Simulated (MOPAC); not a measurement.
**PM7 run of GaHBr2O (SMILES [OH][Ga]([Br])[Br])**

Aim: the adiabatic ionisation energy of GaHBr2O at PM7, from 2 runs. 

Program for the calculation: MOPAC 23.2.5.

4 further runs of the same task are left out: 4 set aside as unsound or not needed.

### Step 1. Starting point

The species is GaHBr2O (5 atoms), meant as a singlet with charge 0. SMILES: `[OH][Ga]([Br])[Br]`. All atoms were displaced at random from a relaxed shape. The run starts from this shape.

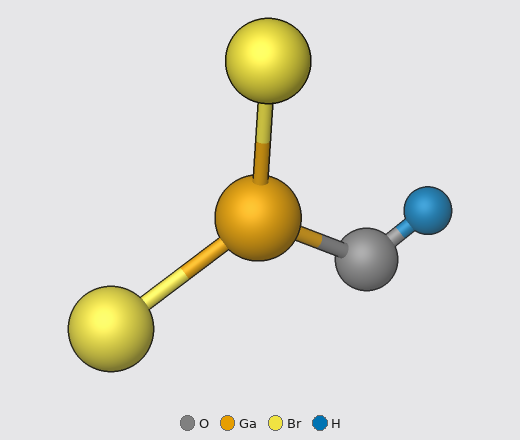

Viewed from a chosen angle; oxygen grey, gallium amber, bromine yellow, hydrogen blue.

### Step 2. A geometry optimisation at PM7

File mol.mop:

```
pm7 ef mullik disp gnorm=0.05 gradients cycles=300 aux(precision=6) t=10m threads=1
optimise of Br2GaHO
[OH][Ga]([Br])[Br]
O     -0.180708     1.392936    -0.056064
Ga    -0.124005    -0.367829    -0.100794
Br     1.553642    -1.490597     0.898664
Br    -1.772526    -1.439810    -1.220979
H      0.549882     1.804921     0.412447
```

The run is started by

```
mopac mol.mop
```

mol.out:

```text
MOPAC v23.2.5
PM7 CALCULATION RESULTS
[...]
 *  GNORM      - EXIT WHEN GRADIENT NORM DROPS BELOW 0.050
[...]
           Empirical Formula: H O Ga Br2  =     5 atoms
      MOLECULAR POINT GROUP   :   Cs
[...]
 CYCLE:     1 TIME:   0.004 TIME LEFT: 10.00M  GRAD.:    51.663 HEAT: -96.04739
[...]
 CYCLE:    26 TIME:   0.004 TIME LEFT: 10.00M  GRAD.:     0.041 HEAT: -97.79364
[...]
     SCF FIELD WAS ACHIEVED
[...]
                              SUM =        -97.79364 KCAL/MOL = FINAL HEAT OF FORMATION
          TOTAL ENERGY            =       -816.10736 EV
          ELECTRONIC ENERGY       =      -1798.29869 EV
          CORE-CORE REPULSION     =        982.19132 EV
          COSMO AREA              =        130.56 SQUARE ANGSTROMS
          COSMO VOLUME            =        118.28 CUBIC ANGSTROMS
          GRADIENT NORM           =          0.04062          =       0.01816 PER ATOM
          IONIZATION POTENTIAL    =         10.906533 EV
          HOMO LUMO ENERGIES (EV) =        -10.907 -0.580
          NO. OF FILLED LEVELS    =         12
          MOLECULAR WEIGHT        =        246.5503         POINT GROUP:  Cs
[...]
                             CARTESIAN COORDINATES
   1    O       -0.180132849     1.327161587    -0.058945813
   2   Ga       -0.119632031    -0.456471382    -0.112338604
   3   Br        1.585392490    -1.449789484     0.924334435
   4   Br       -1.797623606    -1.375300067    -1.230069687
   5    H        0.451980330     1.866578354     0.372333490
           Empirical Formula: H O Ga Br2  =     5 atoms
      MOLECULAR POINT GROUP   :   Cs
[...]
              NET ATOMIC CHARGES AND DIPOLE CONTRIBUTIONS
  ATOM NO.   TYPE          CHARGE      No. of ELECS.   s-Pop       p-Pop       d-Pop
    1          O          -0.775345        6.7753     1.76768     5.00767
    2         Ga           0.697640        2.3024     1.12296     1.17940
    3         Br          -0.167327        7.1673     1.93158     5.23391     0.00184
    4         Br          -0.121275        7.1213     1.92727     5.19213     0.00188
    5          H           0.366306        0.6337     0.63369
 DIPOLE           X         Y         Z       TOTAL
 POINT-CHG.     0.838    -1.222     0.472     1.555
 HYBRID         0.183     0.992     0.168     1.023
 SUM            1.021    -0.229     0.640     1.226
[...]
 * JOB ENDED NORMALLY *
[...]
```

Run time: 0.12 s. Hardware: 1 thread of Arm Neoverse V2, shared host.

Steps, from the record of the run:

| step | energy from the first frame kept (eV) | largest force (eV/Å) |
| --- | --- | --- |
| 0 | 0.0000 | 1.8216 |
| 2 | -0.0551 | 0.3989 |
| 4 | -0.0664 | 0.1627 |
| 6 | -0.0707 | 0.0959 |
| 8 | -0.0727 | 0.1015 |
| 10 | -0.0743 | 0.0745 |
| 12 | -0.0748 | 0.0420 |
| 14 | -0.0752 | 0.0284 |
| 16 | -0.0753 | 0.0254 |
| 18 | -0.0756 | 0.0397 |
| 20 | -0.0757 | 0.0021 |
| 22 | -0.0757 | 0.0028 |
| 24 | -0.0757 | 0.0022 |
| 25 | -0.0757 | 0.0012 |

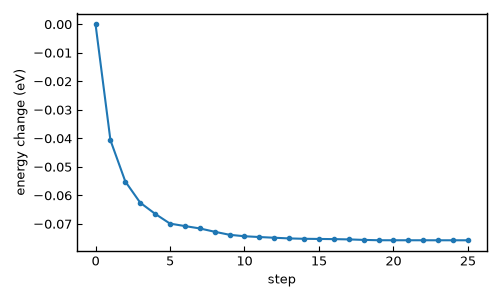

Energy along the run.

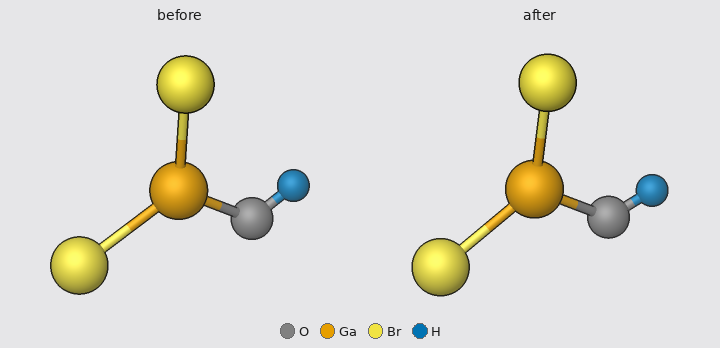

Before and after, at one scale.

After the run. Bond lengths: O1–Ga2 1.785 Å, Ga2–Br3 2.229 Å, Ga2–Br4 2.216 Å, O1–H5 0.936 Å. Angles: O1–Ga2–Br3 117.2°, O1–Ga2–Br4 113.8°, Br3–Ga2–Br4 129.0°, Ga2–O1–H5 124.5°.

### Step 3. The doublet cation: a geometry optimisation at PM7

File job.mop:

```
PM7 CYCLES=300 DISP GNORM=0.05 UHF DOUBLET CHARGE=1 AUX(PRECISION=9) THREADS=1
Br2GaHO charge 1

O     -0.180133 +1     1.327162 +1    -0.058946 +1
Ga    -0.119632 +1    -0.456471 +1    -0.112339 +1
Br     1.585392 +1    -1.449789 +1     0.924334 +1
Br    -1.797624 +1    -1.375300 +1    -1.230070 +1
H      0.451980 +1     1.866578 +1     0.372333 +1
```

The run is started by

```
mopac job.mop
```

job.out:

```text
MOPAC v23.2.5
PM7 CALCULATION RESULTS
[...]
 *  GNORM      - EXIT WHEN GRADIENT NORM DROPS BELOW 0.050
[...]
           Empirical Formula: H O Ga Br2  =     5 atoms
      MOLECULAR POINT GROUP   :   Cs
[...]
 CYCLE:     1 TIME:   0.051 TIME LEFT:  2.00D  GRAD.:    67.884 HEAT:  145.6515
[...]
 CYCLE:    49 TIME:   0.004 TIME LEFT:  2.00D  GRAD.:     0.029 HEAT:  137.3092
[...]
     SCF FIELD WAS ACHIEVED
[...]
                              SUM =        137.30919 KCAL/MOL = FINAL HEAT OF FORMATION
          TOTAL ENERGY            =       -805.91016 EV
          ELECTRONIC ENERGY       =      -1797.98266 EV
          CORE-CORE REPULSION     =        992.07250 EV
          COSMO AREA              =        129.57 SQUARE ANGSTROMS
          COSMO VOLUME            =        116.58 CUBIC ANGSTROMS
          GRADIENT NORM           =          0.02913          =       0.01303 PER ATOM
          IONIZATION POTENTIAL    =         15.255647 EV
          ALPHA SOMO LUMO (EV)    =        -15.257 -5.735
          BETA  SOMO LUMO (EV)    =        -15.256 -9.244
          NO. OF ALPHA ELECTRONS  =         12
          NO. OF BETA  ELECTRONS  =         11
          MOLECULAR WEIGHT        =        246.5503         POINT GROUP:  Cs
[...]
                             CARTESIAN COORDINATES
   1    O       -0.524501379     1.151037146    -0.294142137
   2   Ga        0.040742301    -0.493807749    -0.011483770
   3   Br        1.669831672    -1.561337796     0.981664013
   4   Br       -1.806845522    -1.164066546    -1.231115437
   5    H       -0.179695349     1.991290791    -0.030650499
           Empirical Formula: H O Ga Br2  =     5 atoms
      MOLECULAR POINT GROUP   :   Cs
[...]
              NET ATOMIC CHARGES AND DIPOLE CONTRIBUTIONS
  ATOM NO.   TYPE          CHARGE      No. of ELECS.   s-Pop       p-Pop       d-Pop
    1          O          -0.811547        6.8115     1.75301     5.05854
    2         Ga           0.730503        2.2695     1.13990     1.12960
    3         Br           0.079915        6.9201     1.92308     4.99479     0.00221
    4         Br           0.582078        6.4179     1.92589     4.48943     0.00260
    5          H           0.419051        0.5809     0.58095
 DIPOLE           X         Y         Z       TOTAL
 POINT-CHG.    -2.260    -1.550    -1.524     3.136
 HYBRID        -0.310     1.171    -0.141     1.220
 SUM           -2.570    -0.379    -1.665     3.086
[...]
                    (S**2)  =    0.751608
[...]
 * JOB ENDED NORMALLY *
[...]
```

Run time: 0.32 s. Hardware: 1 thread of Arm Neoverse V2, shared host.

Steps, from the record of the run:

| step | energy from the first frame kept (eV) | largest force (eV/Å) |
| --- | --- | --- |
| 0 | 0.0000 | 2.3218 |
| 2 | -0.0894 | 0.9674 |
| 4 | -0.1201 | 0.2483 |
| 6 | -0.1584 | 0.7464 |
| 8 | -0.2007 | 0.4499 |
| 10 | -0.2106 | 0.2152 |
| 12 | -0.2285 | 0.2619 |
| 14 | -0.2366 | 0.1465 |
| 16 | -0.2386 | 0.0469 |
| 18 | -0.2457 | 0.0202 |
| 20 | -0.2696 | 0.0380 |
| 22 | -0.3062 | 0.0625 |
| 24 | -0.3341 | 0.0707 |
| 26 | -0.3480 | 0.0615 |
| 28 | -0.3536 | 0.0542 |
| 30 | -0.3571 | 0.0697 |
| 32 | -0.3578 | 0.3432 |
| 34 | -0.3596 | 0.1772 |
| 36 | -0.3613 | 0.0302 |
| 38 | -0.3617 | 0.0071 |
| 40 | -0.3617 | 0.0087 |
| 42 | -0.3617 | 0.0024 |
| 44 | -0.3618 | 0.0020 |
| 46 | -0.3618 | 0.0021 |
| 48 | -0.3618 | 0.0008 |

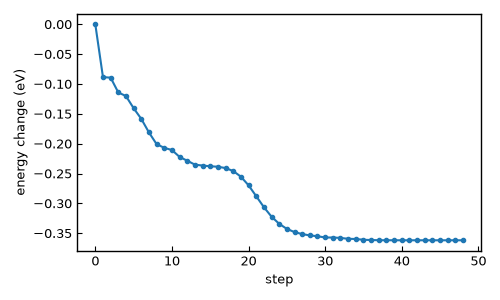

Energy along the run.

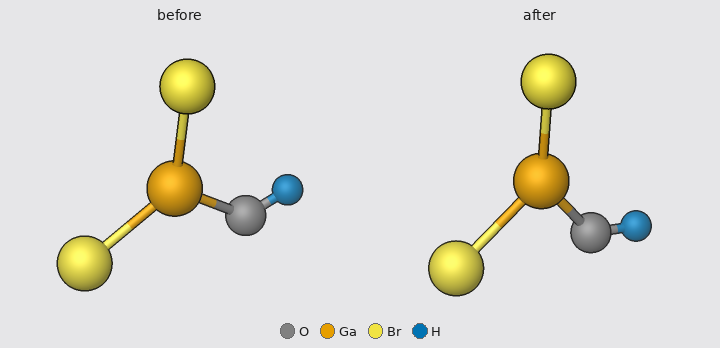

Before and after, at one scale.

After the run. Bond lengths: O1–Ga2 1.762 Å, Ga2–Br3 2.186 Å, Ga2–Br4 2.313 Å, O1–H5 0.946 Å. Angles: O1–Ga2–Br3 140.1°, O1–Ga2–Br4 86.0°, Br3–Ga2–Br4 133.9°, Ga2–O1–H5 131.9°.

### Step 4. Outcome

Level: PM7.

```
                                                               quantity           value
                                    run 1, PM7: total energy at the end    -29.99139 Eh
                                              run 1, PM7: dipole moment          1.23 D
                                                run 1, PM7: HOMO energy       -10.91 eV
                                                run 1, PM7: LUMO energy        -0.58 eV
                                              run 1, PM7: HOMO–LUMO gap        10.33 eV
                                          run 1, PM7: dispersion energy    -1.70 kJ/mol
                                          run 1, PM7: heat of formation  -97.8 kcal/mol
                                doublet cation: total energy at the end    -29.61665 Eh
                             doublet cation: HOMO energy (over α and β)       -15.26 eV
                             doublet cation: LUMO energy (over α and β)        -9.24 eV
                                      doublet cation: dispersion energy    -1.91 kJ/mol
                                      doublet cation: heat of formation  137.3 kcal/mol
                                                   doublet cation: ⟨S²⟩           0.752
adiabatic ionisation energy (to the doublet cation, no zero-point term)       10.195 eV
```

In words: The adiabatic ionisation energy (to the doublet cation, no zero-point term) is 10.20 eV (984 kJ/mol). The optimisation (run 1, PM7) took 25 steps and changed the energy by -0.076 eV. The optimisation (doublet cation) took 48 steps and changed the energy by -0.362 eV.
